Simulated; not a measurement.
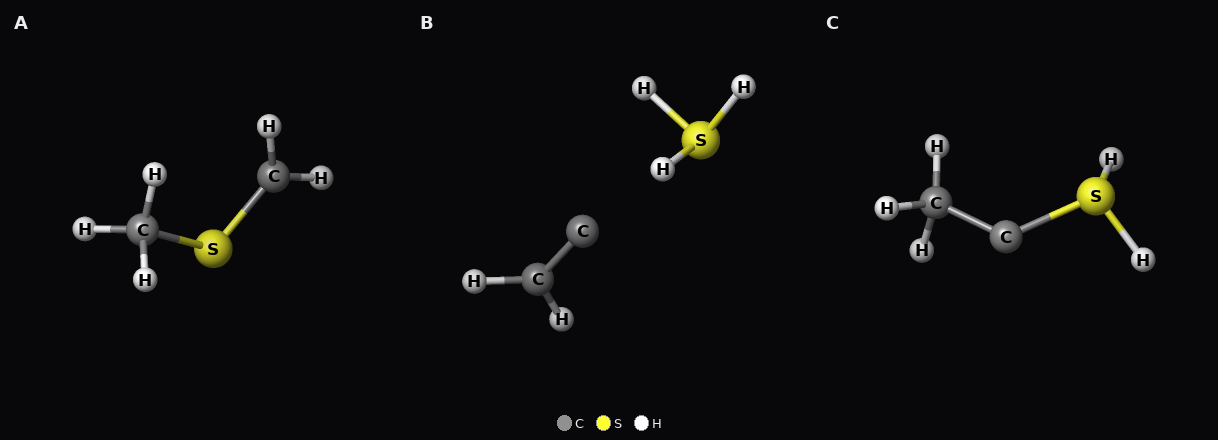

3 stationary structures of one formula. Charge +1, singlet. Geometries: PBE0-D4/def2-TZVP. Electronic energies: RHF-CCSD(T) (frozen core)/def2-TZVPP, without zero-point energy. No frequency run is at hand to confirm each as a minimum. Each is one conformer, not always the lowest.

**Rank them by energy, lowest first.**

A is lowest (Cs); C lies 327.2 kJ/mol above it (C1), B lies 357.2 kJ/mol above it.

Cost: 3 timed runs behind this (CCSD(T)/def2-TZVPP; inputs of 8 atoms) took 24 to 26 s of wall time each, on 2 threads of Arm Neoverse V2. The hosts were shared, and the program was a development build.
